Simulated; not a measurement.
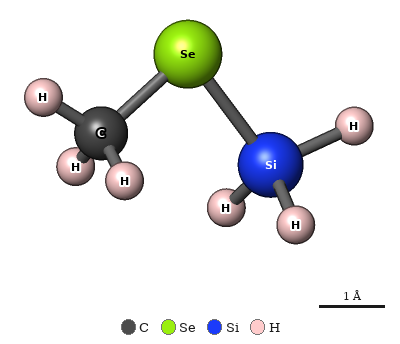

CH6SeSi (coarse preliminary run), before the relaxation. A ball-and-stick model, seen at a tilt.

The start comes from a force field.

These are results of RKS PBE-D4/def2-SVP, not measurements.

The input:
```yaml
crystal:
  periodic: [false, false, false]
  atoms:
    - {symbol: C, position_ang: [-0.601700, 0.907200, -1.012900]}
    - {symbol: Se, position_ang: [1.211500, 0.461500, -0.758400]}
    - {symbol: Si, position_ang: [0.649700, -0.929300, 0.956600]}
    - {symbol: H, position_ang: [-1.171400, 0.060100, -1.277700]}
    - {symbol: H, position_ang: [-0.718300, 1.667800, -1.880800]}
    - {symbol: H, position_ang: [-1.053700, 1.440000, -0.106100]}
    - {symbol: H, position_ang: [1.935000, -1.547400, 1.500500]}
    - {symbol: H, position_ang: [-0.191000, -1.962400, 0.483100]}
    - {symbol: H, position_ang: [0.028400, -0.143800, 2.078600]}
basis:
  gaussian: {orbitals: def2-SVP}
hamiltonian: {xc: pbe, dispersion: d4}
relax: {f_tol: 0.03, max_steps: 200}
```

Question: What does the optimiser find from here?

Answer: Over 5 geometry steps the energy falls by 0.321 eV. The largest force component goes from 3.6 to 0.015 eV/Å. The atom that moves furthest after the best rigid fit is H8 (0.17 Å). Largest moves by element: H 0.17 Å, C 0.13 Å, Si 0.10 Å, Se 0.05 Å. Near-neighbour distances that change, for instance: C1–Se2 1.884 → 1.978 Å, Si3–H8 1.414 → 1.507 Å, C1–H5 1.160 → 1.106 Å, C1–H4 1.055 → 1.106 Å. Bond angles that change, for instance: C1–Se2–Si3 90.5° → 96.6°, H5–C1–H6 104.3° → 109.3°, H8–Si3–H9 112.7° → 107.9°. The run took of the order of 30 core-seconds on a shared host.

Final geometry:

```xyz
9

C    -0.6733    0.9955   -1.0794
Se    1.1913    0.4442   -0.7153
Si    0.7132   -0.9667    1.0260
H    -1.2877    0.1254   -1.3768
H    -0.6250    1.7127   -1.9195
H    -1.1130    1.4964   -0.1969
H     2.0311   -1.5277    1.4787
H    -0.1987   -2.0878    0.5994
H     0.0507   -0.2383    2.1667
```

The end point in the same view:

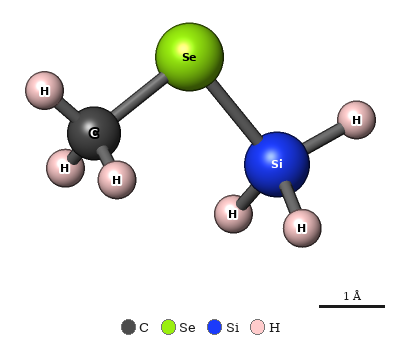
